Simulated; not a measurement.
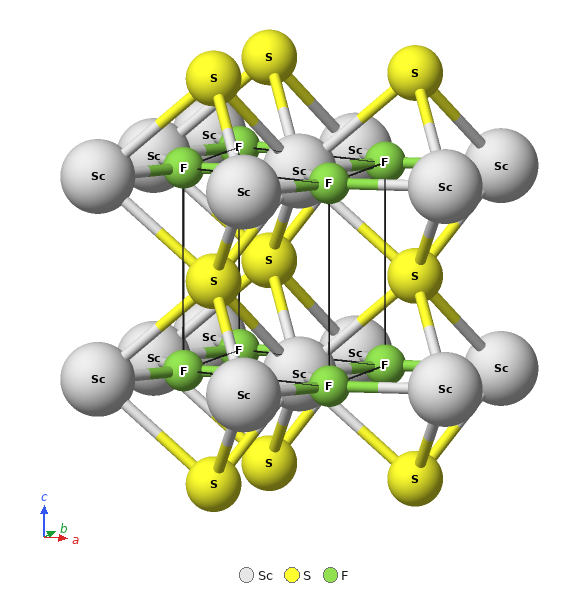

The image is a ball-and-stick drawing of a crystal, viewed slightly off an axis. The wireframe shows the conventional unit cell. The bonded neighbours beyond the faces are included.

ScSF, space group P-6m2 (No. 187), a = 3.686 Å, b = 3.686 Å, c = 3.611 Å, α = 90.00°, β = 90.00°, γ = 120.00°. The starting point was a structure type filled with these elements by a generator (whether the compound takes this form wasn't checked). Earlier steps of the study may have refined or changed the cell and positions. It was the input of a calculation with the program.

This one geometry was computed with an electronic-structure code (DFT, plane waves, PAW) at four levels of theory: PBE+D3(BJ), r2SCAN, HSE06 and LDA.

Question: Which level gives the highest pressure at this volume, and what does that say about its equilibrium volume?

Answer: Highest: r2SCAN (1.6 GPa), which points to the largest equilibrium volume. Lowest, with the smallest volume: LDA (-5.7 GPa). Levels within 0.5 GPa of each other can't be told apart.

Question: How does the band gap change with the level of theory?

Answer: LDA: a gap of 0.97 eV, direct; PBE+D3(BJ): a gap of 1.09 eV, direct; r2SCAN: a gap of 1.48 eV, direct; HSE06: a gap of 2.16 eV, direct.

Question: Collect the results in a table.

Answer:
| level | cutoff (eV) | k-mesh of the run's cell | gap (eV) | pressure (GPa) |
| --- | --- | --- | --- | --- |
| PBE+D3(BJ) | 420 | 9×9×8 | 1.09 | 0.0 |
| r2SCAN | 500 | 9×9×8 | 1.48 | 1.6 |
| HSE06 | 420 | 6×6×6 | 2.16 | 0.9 |
| LDA | 420 | 9×9×8 | 0.97 | -5.7 |

Gaps are taken on the k-mesh, the band path or extra points of each run.

Wall times with 3 atoms in the input: PBE+D3(BJ) single point, 26 s; LDA single point, 29 s; r2SCAN single point, 45 s; HSE06 single point, 8.3 min. They ran on one thread of Arm Neoverse V2. Launch command: `dft run input.yaml --threads 1 --pin off --max-ram 2048MiB --backend cpu --events-out ev --progress --plain --runs-dir out`. This isn't a like-for-like benchmark. The hosts were shared with other jobs. The program was a development build.
